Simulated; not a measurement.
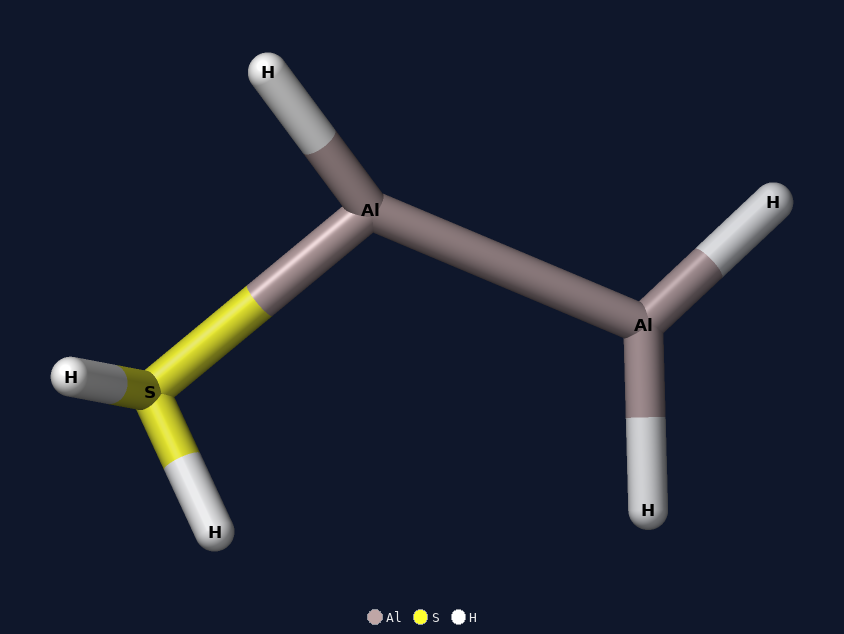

The species has charge +1 and is a spin singlet. Computed geometry: PBE0-D4/def2-TZVP optimisation. No frequency run is at hand to confirm it as a minimum. Level of theory: RKS PBE0-D4/def2-TZVPP.

Computed properties:

The species is Al2H5S(+) (`[AlH2][AlH][SH2+]`).
- HOMO energy (Kohn–Sham orbital): −11.88 eV
- LUMO energy (Kohn–Sham orbital): −7.31 eV
- HOMO–LUMO gap: 4.57 eV
- dispersion correction: −10.3 kJ/mol

Time and hardware: the PBE0-D4/def2-TZVPP run behind this (8 atoms in its input) needed 1 s of wall time on 2 threads of AMD EPYC 9R45. The host was shared with other jobs. The program was a development build.
